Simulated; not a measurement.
## Y: geometry relaxation

System: Y (1 atom in the cell).
Method: DFT, PBE, PAW with the program's default frozen-core files, scalar-relativistic, no spin polarisation.

Its volume is 0.95 times that of the source entry. It belongs to a series of runs on one base structure; here: shape and atoms relaxed at 0.95 of the volume. Figures and captions count atoms from 1; the log counts them from 0 in places.

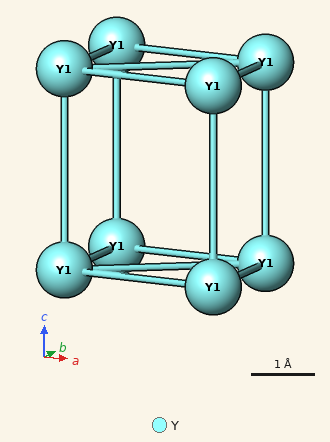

Fig. 1: The structure as given in the input (ball-and-stick view of the cell of the calculation, seen slightly off an axis; atoms are numbered from 1 in the order of the input). An atom can appear more than once, as a periodic image.

### The input
```yaml
crystal:
  lattice:
    - [3.3636180085, 0.0, 0.0]
    - [-1.6818090042, 2.912978644, 0.0]
    - [0.0, 0.0, 3.2651128218]
  atoms:
    - { symbol: "Y", position: [0.0, 0.0, 0.0] }
kpoints:
  mp_grid: { grid: [14, 14, 13] }
scf:
  occupations: { method: fermi_dirac, width: 0.05 }
hamiltonian:
  xc: pbe
  pseudopotentials: { kind: paw }
output:
  forces: true
  stress: true
  write_density: true
  write_potential: true
  elf: true
  volumetric_format: npy
relax:
  f_tol: 0.005
  max_steps: 30
  cell: { stress_tol: 0.04, fix: [volume] }
```

Hardware: 1 thread of Arm Neoverse V1, 112 GiB of memory available, shared host.

Command:
```bash
dft run input.yaml --threads 1 --pin off --max-ram 2048MiB --backend cpu --events-out ev --progress --plain --runs-dir out
```

### Log
```
Engine: dft, aarch64-unknown-linux-gnu
Pseudopotentials: kind: paw
Pseudopotential: Y, paw, valence charge 11, recommended cutoff 420 eV (normal), Y.paw
Functional definition: PBE
  parameter kappa = 0.804
  parameter beta = 0.06672455060314922
  exchange = pbe_x(kappa = kappa, mu = beta*pi^2/3)
  correlation = pbe_c(beta = beta)
Crystal: 1 atoms, lattice volume = 31.992 Å³
Basis set: ecut = 420 eV, 623 PW (Γ), exchange–correlation on 48×48×48 points (8 copies of the dense FFT grid, shifted against one another)
Bands: 10, of which v1, the nominal top of the filled ones, is band 6 counted from 1 (5 counted from 0)
Symmetry: 24 space group operations
Space group: P6/mmm (ITA 191), of the structure as read, at distance tolerance 3.2e-5 Å
k-points: 168 of 2548
Non-local potential: Y, projectors of the file, l = 0: 3, l = 1: 2, l = 2: 2, l = 3: 1
PAW form: soft (Blöchl's): semilocal exchange-correlation on the pseudo side does not see the compensation charge
PAW one-centre angular grid: Y, 590 points (default); XC on 64 Gauss nodes
Initial density: superposition of atomic densities (neutral atoms: chi_scale 0, normalization atom), corrected by the library's trained network
Initial wavefunctions: pseudopotential atomic-orbital guess
Functional: x = pbe(κ = 0.804, μ = 0.2195149727645171), c = pbe(β = 0.06672455060314922)
SCF iter   1: F=—  HF=-3848.216471 eV  |F-HF|=—  |Δ(HF+E_count)|=         —  Δρ=3.04e-3  dr2=4.08e-3  ethr=1.77e-3  ⟨swp⟩=5.5  Hψ=9844  notcnv=0
preconditioner: auto → none  [metal: Δε(μ)=0.010 eV  Ē_g=4.271 eV  σ=0.050 eV  W_gap=0.05  n_scr=8 (ndim 8)  ℏωp=11.4 eV  f_vac=0.000  D(μ)=3.08/eV (n_scr^D=28)  sad-step TF]
SCF iter   2: F=—  HF=-3848.216096 eV  |F-HF|=—  |Δ(HF+E_count)|=   3.75e-4  Δρ=1.95e-3  dr2=1.79e-3  ethr=3.71e-5  ⟨swp⟩=1.1  Hψ=3049  notcnv=0
SCF iter   3: F=—  HF=-3848.215892 eV  |F-HF|=—  |Δ(HF+E_count)|=   2.03e-4  Δρ=3.83e-4  dr2=3.89e-5  ethr=1.63e-5  ⟨swp⟩=2.0  Hψ=1953  notcnv=0
SCF iter   4: F=—  HF=-3848.215882 eV  |F-HF|=—  |Δ(HF+E_count)|=   1.08e-5  Δρ=1.53e-4  dr2=3.67e-6  ethr=3.54e-7  ⟨swp⟩=2.7  Hψ=2616  notcnv=0
SCF iter   5: F=—  HF=-3848.215882 eV  |F-HF|=—  |Δ(HF+E_count)|=   7.07e-7  Δρ=5.54e-5  dr2=9.36e-7  ethr=3.34e-8  ⟨swp⟩=2.1  Hψ=2468  notcnv=0
SCF iter   6: F=-3848.215882 eV  HF=-3848.215882 eV  |F-HF|=2.40e-8  |Δ(HF+E_count)|=   3.45e-7  Δρ=1.25e-5  dr2=3.61e-8  ethr=9.09e-10  ⟨swp⟩=5.7  Hψ=8621  notcnv=0
SCF 1 converged in 6 iterations: F = -3848.215882 eV  dr2 = 3.61e-8
  greatest PAW one-centre occupation: 0.993 electrons in one spin orbital (limit 2), on the Y atom at site 0 (counted from 0), in its partial waves of l = 0
relax step   1: F+E_penalty+E_count = -3848.21588188 eV  Δ(F+E_penalty+E_count) = +0.000e0 eV  max|allowed force component| = 0.000e0 eV/Å  Δτ_max = 0.0000 Å  P = +1.780 GPa  Ω = 31.992 Å³  fix = [volume]  reactions: volume +1.780 GPa  (6 SCF iters, dr2 threshold 1.00e-7 eV, accepted)
Initial density: handed on by an earlier stage of this run
Initial wavefunctions: those handed on with the density
iter 1 solved again at ethr=5.22e-7 eV; its pass at ethr=3.10e-3 eV (dr2=5.74e-5 eV) is discarded
SCF iter   1: F=—  HF=-3848.216087 eV  |F-HF|=—  |Δ(HF+E_count)|=         —  Δρ=4.26e-4  dr2=1.06e-4  ethr=5.22e-7  ⟨swp⟩=2.0  Hψ=11778  notcnv=0
eigensolver tolerance schedule calibrated: the retry pair's looser diagonalisation under-reported the residual by θ = 0.46 (0.12/decade); ethr = c·dr2/N_el runs at the constant in force after the calibration composes with the one it found (an armed cap, an earlier calibration), c = 6.8e-2
preconditioner: auto → none  [metal: Δε(μ)=0.006 eV  Ē_g=4.286 eV  σ=0.050 eV  W_gap=0.03  n_scr=8 (ndim 8)  ℏωp=11.4 eV  f_vac=0.000  D(μ)=3.05/eV (n_scr^D=28)]
SCF iter   2: F=—  HF=-3848.216059 eV  |F-HF|=—  |Δ(HF+E_count)|=   2.87e-5  Δρ=1.01e-4  dr2=1.22e-6  ethr=5.22e-7  ⟨swp⟩=2.7  Hψ=2602  notcnv=0
SCF iter   3: F=—  HF=-3848.216060 eV  |F-HF|=—  |Δ(HF+E_count)|=   7.69e-7  Δρ=4.04e-5  dr2=1.43e-7  ethr=6.17e-10  ⟨swp⟩=7.6  Hψ=7805  notcnv=0
SCF iter   4: F=-3848.216060 eV  HF=-3848.216060 eV  |F-HF|=9.89e-10  |Δ(HF+E_count)|=   3.41e-8  Δρ=2.45e-6  dr2=1.01e-9  ethr=6.17e-10  ⟨swp⟩=7.1  Hψ=7424  notcnv=0
SCF 2 converged in 4 iterations: F = -3848.216060 eV  dr2 = 1.01e-9
relax step   2: F+E_penalty+E_count = -3848.21605960 eV  Δ(F+E_penalty+E_count) = -1.777e-4 eV  max|allowed force component| = 0.000e0 eV/Å  Δτ_max = 0.0000 Å  P = +1.757 GPa  Ω = 31.992 Å³  energy of the carried Pulay correction = +1.036e-7 eV  fix = [volume]  reactions: volume +1.757 GPa  (4 SCF iters, dr2 threshold 1.00e-7 eV, accepted)
iter 1 solved again at ethr=1.89e-7 eV; its pass at ethr=3.10e-3 eV (dr2=2.08e-5 eV) is discarded
SCF iter   1: F=—  HF=-3848.216097 eV  |F-HF|=—  |Δ(HF+E_count)|=         —  Δρ=2.57e-4  dr2=3.81e-5  ethr=1.89e-7  ⟨swp⟩=2.0  Hψ=11748  notcnv=0
eigensolver tolerance schedule calibrated: the retry pair's looser diagonalisation under-reported the residual by θ = 0.45 (0.11/decade); ethr = c·dr2/N_el runs at the constant in force after the calibration composes with the one it found (an armed cap, an earlier calibration), c = 8.6e-2
preconditioner: auto → none  [metal: Δε(μ)=0.008 eV  Ē_g=4.286 eV  σ=0.050 eV  W_gap=0.04  n_scr=8 (ndim 8)  ℏωp=11.4 eV  f_vac=0.000  D(μ)=3.03/eV (n_scr^D=28)]
SCF iter   2: F=—  HF=-3848.216088 eV  |F-HF|=—  |Δ(HF+E_count)|=   9.47e-6  Δρ=6.04e-5  dr2=4.29e-7  ethr=1.89e-7  ⟨swp⟩=2.6  Hψ=2599  notcnv=0
SCF iter   3: F=—  HF=-3848.216088 eV  |F-HF|=—  |Δ(HF+E_count)|=   1.04e-8  Δρ=2.45e-5  dr2=5.20e-8  ethr=2.60e-10  ⟨swp⟩=7.4  Hψ=7465  notcnv=0
SCF iter   4: F=-3848.216088 eV  HF=-3848.216088 eV  |F-HF|=3.35e-10  |Δ(HF+E_count)|=   1.53e-8  Δρ=1.51e-6  dr2=4.05e-10  ethr=2.60e-10  ⟨swp⟩=6.9  Hψ=7191  notcnv=0
SCF 3 converged in 4 iterations: F = -3848.216088 eV  dr2 = 4.05e-10
relax step   3: F+E_penalty+E_count = -3848.21608759 eV  Δ(F+E_penalty+E_count) = -2.799e-5 eV  max|allowed force component| = 0.000e0 eV/Å  Δτ_max = 0.0000 Å  P = +1.745 GPa  Ω = 31.992 Å³  energy of the carried Pulay correction = +1.645e-7 eV  fix = [volume]  reactions: volume +1.745 GPa  (4 SCF iters, dr2 threshold 3.32e-8 eV, accepted)
Initial wavefunctions: pseudopotential atomic-orbital guess (no wavefunctions were taken with the density)
iter 1 solved again at ethr=4.50e-8 eV; its pass at ethr=3.10e-3 eV (dr2=4.95e-6 eV) is discarded
SCF iter   1: F=—  HF=-3848.216087 eV  |F-HF|=—  |Δ(HF+E_count)|=         —  Δρ=3.82e-6  dr2=6.17e-10  ethr=4.50e-8  ⟨swp⟩=3.0  Hψ=15040  notcnv=0
eigensolver tolerance schedule: the retry pair's looser diagonalisation over-reported the residual by 8026.95 of it (diagonalisation noise at 0.13 of the residual, at the tolerance the schedule requests for it); recorded, not acted on — ethr = c·dr2/N_el stays at c = 1.0e-1
preconditioner: auto → none  [metal: Δε(μ)=0.009 eV  Ē_g=4.286 eV  σ=0.050 eV  W_gap=0.05  n_scr=8 (ndim 8)  ℏωp=11.4 eV  f_vac=0.000  D(μ)=3.03/eV (n_scr^D=28)]
SCF iter   2: F=—  HF=-3848.216088 eV  |F-HF|=—  |Δ(HF+E_count)|=   7.03e-7  Δρ=1.93e-6  dr2=1.37e-10  ethr=5.61e-12  ⟨swp⟩=2.3  Hψ=2756  notcnv=0
SCF iter   3: F=—  HF=-3848.216088 eV  |F-HF|=—  |Δ(HF+E_count)|=   3.34e-9  Δρ=2.98e-7  dr2=1.28e-11  ethr=1.25e-12  ⟨swp⟩=2.0  Hψ=1911  notcnv=0
SCF iter   4: F=-3848.216088 eV  HF=-3848.216088 eV  |F-HF|=1.36e-12  |Δ(HF+E_count)|=  5.82e-11  Δρ=3.75e-8  dr2=1.91e-13  ethr=1.00e-12  ⟨swp⟩=5.0  Hψ=5649  notcnv=0
SCF 4 converged in 4 iterations: F = -3848.216088 eV  dr2 = 1.91e-13
relax step   4: F+E_penalty+E_count = -3848.21608763 eV  Δ(F+E_penalty+E_count) = -3.897e-8 eV  max|allowed force component| = 0.000e0 eV/Å  Δτ_max = 0.0000 Å  P = +1.745 GPa  Ω = 31.992 Å³  fix = [volume]  reactions: volume +1.745 GPa  stress off target by 1.35e-3 GPa on what of the cell is left free  SCF on the basis re-selected at this cell (its energy is not comparable with the rows above)  (4 SCF iters)
```

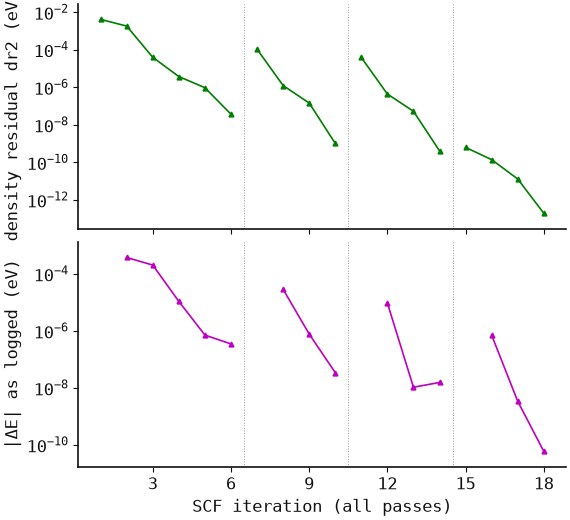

Fig. 2: Convergence of the self-consistent field: density residual dr2 and size of the energy change against the SCF iteration. The dotted lines part the SCF passes of the relaxation: geometry steps, rejected trials and re-solves on a re-selected basis. The passes take 6, 4, 4 and 4 iterations.

```
basis re-selected at this cell: Δ(F+E_penalty+E_count) = -3.897e-8 eV, ΔP = -0.000 GPa vs the last step (what re-selecting the basis moved, of the pressure what is left beyond the Pulay correction that the steps carried, after the strain that the cell walked since its last selection, with what the two solves' SCF thresholds leave and, on support functions, any second-order correction that the steps lacked; it is no measure of the basis error at this ecutwfc). This SCF's stress stands 1.35e-3 GPa from its target on what of the cell is left free (relax.cell.stress_tol is 4.00e-2 GPa) and its largest allowed force component is 0.00e0 eV/Å (relax.f_tol is 5.00e-3 eV/Å): within both
SCF converged after 4 iterations
Free energy (F): -3848.216088 eV
Harris-Foulkes:  -3848.216088 eV  (|F-HF|=1.36e-12)
Internal energy: -3848.191892 eV  (E = F + TS)
E sigma→0 (E₀):  -3848.203990 eV
Entropy (-TS):   -0.024195 eV (-24.195 meV/atom)
Fermi energy:    9.566952 eV
--- Per-component energies (eV) ---
  E_band       = -119.217773
  E_kinetic    = 305.706228
  E_local      = -619.032709  (includes V_loc(G=0)·N_el)
  E_nonlocal   = 50.533261
  E_hartree    = 197.944165
  E_xc         = -173.177339
  E_vxc        = -198.891205  (∫ρ·V_xc dr)
  E_paw        = -2825.484795  (= ΣΔE_a)
  E_vpaw       = -53.421682  (= ΣTr[D̂ρ^β])
  E_aug_tail   = 0.000003  (compensation charges beyond the density's cutoff)
  E_ewald      = -784.680706
  E_smearing   = -0.024195  (= −TS)
  E_closure    = 0.000000  (closes the sum)
  Σ components = -3848.216088   (vs F -3848.216088, Δ=0.00e0)
--- Forces (eV/Å), atoms counted from 1 ---
  atom   1  Y     -0.00000000     0.00000000     0.00000000
  max |Σ_I F_I| component: 6.16e-33 eV/Å
--- Stress (GPa, compression-positive) ---
        1.744535      -0.000000       0.000000
       -0.000000       1.744535       0.000000
        0.000000       0.000000       1.746565
  P = ⅓ Tr σ = 1.7452 GPa (17.452 kbar)
--- Band table (eV; the first three rows and the last of 168) ---
  k-point 0: bands = ["-33.1136", "-12.8259", "-12.7042", "-12.7042", "5.0345", "9.0428", "11.4983", "11.4983", "15.2498", "15.2498"]
  k-point 1: bands = ["-33.1095", "-12.8706", "-12.7006", "-12.7006", "5.1497", "9.1363", "11.5281", "11.5281", "15.0681", "15.0681"]
  k-point 2: bands = ["-33.0982", "-12.9926", "-12.6906", "-12.6906", "5.4763", "9.3887", "11.6128", "11.6128", "14.6181", "14.6181"]
  k-point 167: bands = ["-32.9429", "-13.3903", "-13.2006", "-13.0908", "8.7712", "9.4061", "10.9348", "11.6310", "15.4086", "16.3085"]
--- Relaxed structure (3 steps of the walk, 3 accepted, 1 SCFs on fresh bases) ---
  F+E_penalty+E_count = -3848.21608763 eV   max|allowed force component| = 0.000e0 eV/Å   (the final SCF, on the basis selected at the relaxed cell)
  cell:  # Å, volume = 31.9921 Å³
    - [3.371043269751698, -2.8931260478258522e-11, 0.0]
    - [-1.6855216348507938, 2.9194091088759944, 0.0]
    - [0.0, 0.0, 3.2507447981536703]
  atoms:
    - { symbol: Y, position: [0.0, 0.0, 0.0] }
```

### File v_z.tsv
```
# z_ang	v_es[eV]	v_tot[eV]
# format = dft-planar-average/11
# xc	pbe
# density_cutoff_ev	1680
# datasets	Y=:simpson_from_first_knot:soft
# lattice	3.371043270	-0.000000000	0.000000000
# lattice	-1.685521635	2.919409109	0.000000000
# lattice	0.000000000	0.000000000	3.250744798
# sites	1
# site	39	0.000000000	0.000000000	0.000000000
0.000000	-6.168943e0	-1.884888e1
0.135448	-5.775249e0	-1.832515e1
0.270895	-4.609709e0	-1.676991e1
0.406343	-2.728392e0	-1.427036e1
0.541791	-2.642051e-1	-1.101965e1
0.677238	2.528773e0	-7.372567e0
0.812686	5.258135e0	-3.824740e0
0.948134	7.509759e0	-8.799473e-1
1.083582	9.098746e0	1.203488e0
1.219029	1.017889e1	2.577350e0
1.354477	1.092287e1	3.419032e0
1.489925	1.135950e1	3.849007e0
1.625372	1.150432e1	3.989608e0
1.760820	1.135950e1	3.849007e0
1.896268	1.092287e1	3.419032e0
2.031715	1.017889e1	2.577350e0
2.167163	9.098746e0	1.203488e0
2.302611	7.509759e0	-8.799473e-1
2.438059	5.258135e0	-3.824740e0
2.573506	2.528773e0	-7.372567e0
2.708954	-2.642051e-1	-1.101965e1
2.844402	-2.728392e0	-1.427036e1
2.979849	-4.609709e0	-1.676991e1
3.115297	-5.775249e0	-1.832515e1
```

### Trajectory as extended XYZ (Å, eV, eV/Å), 4 frames, from step=1 to step=4
```
1
Lattice="3.3636 0.0000 0.0000 -1.6818 2.9130 0.0000 0.0000 0.0000 3.2651" Properties=species:S:1:pos:R:3:forces:R:3 step=1 energy=-3848.21588 pressure_GPa=1.78
Y     0.0000    0.0000    0.0000    0.0000   0.0000   0.0000
1
Lattice="3.3683 0.0000 0.0000 -1.6841 2.9170 0.0000 0.0000 0.0000 3.2561" Properties=species:S:1:pos:R:3:forces:R:3 step=2 energy=-3848.21606 pressure_GPa=1.76
Y     0.0000    0.0000    0.0000    0.0000   0.0000   0.0000
1
Lattice="3.3710 0.0000 0.0000 -1.6855 2.9194 0.0000 0.0000 0.0000 3.2507" Properties=species:S:1:pos:R:3:forces:R:3 step=3 energy=-3848.21609 pressure_GPa=1.75
Y     0.0000    0.0000    0.0000    0.0000   0.0000   0.0000
1
Lattice="3.3710 0.0000 0.0000 -1.6855 2.9194 0.0000 0.0000 0.0000 3.2507" Properties=species:S:1:pos:R:3:forces:R:3 step=4 energy=-3848.21609 pressure_GPa=1.75
Y     0.0000    0.0000    0.0000    0.0000   0.0000   0.0000
```

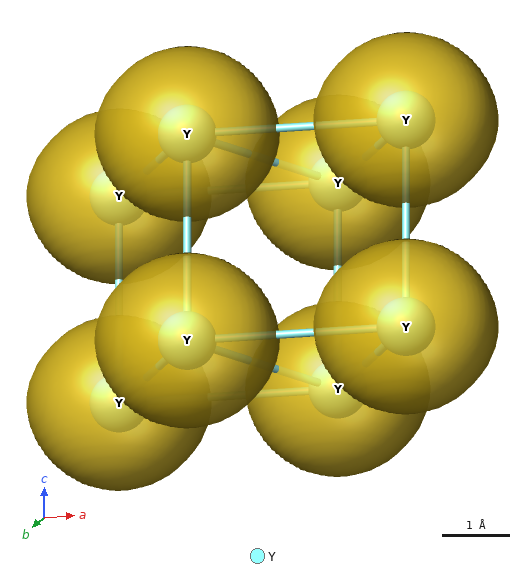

Fig. 3: Isosurface of the valence pseudo-density at 0.15 e/Å³ (yellow), seen at an oblique angle. Sticks mark near contacts. The outline is the cell set on symmetry axes. At this value the density breaks into separate islands; it holds about 80 % of the electrons treated as valence (semicore included). It is pinched off along the Y–Y (3.25 Å) and Y–Y (3.37 Å) contacts. On the grid the lowest density along these lines, outside the cores, is 0.1 e/Å³ (Y–Y, 3.25 Å) and 0.12 e/Å³ (Y–Y, 3.37 Å). In a PAW calculation such maps are meaningful between the atoms, not at the nuclei.

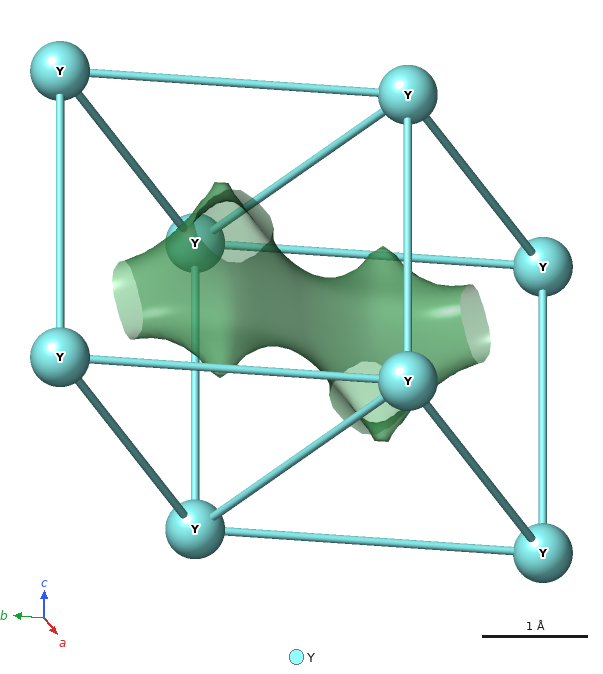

Fig. 4: Isosurface of the electron localisation function at 0.5 (green), seen at an oblique angle. Only the valence region is drawn (cores and ρ < 0.01 e/Å³ removed). Sticks mark near contacts. The outline is the cell set on symmetry axes. The ELF exceeds this value in sheets that run through the cell in two directions, counted in one cell of 1 atoms.  Values along the shortest contacts: Y–Y (3.25 Å): the ELF is about 0.10 at the midpoint (no shared electron pair). Y–Y (3.37 Å): the ELF is about 0.20 at the midpoint; no localised pair between them.

### Summary

| quantity | value |
| --- | --- |
| outcome | converged |
| space group (tolerance 0.01 Å) | P6/mmm (191) |
| electrons treated | 11 |
| free energy | −3848.2161 eV |
| Fermi energy | 9.567 eV |
| pressure | 1.75 GPa |
| final volume | 31.99 Å³ |
| largest force (length of the vector) at the end | under 0.001 eV/Å |
| final cell | a = 3.371 Å, b = 3.371 Å, c = 3.251 Å, α = 90.00°, β = 90.00°, γ = 120.00° |
| wall time | 11 s |
| peak memory | 0.35 GiB |
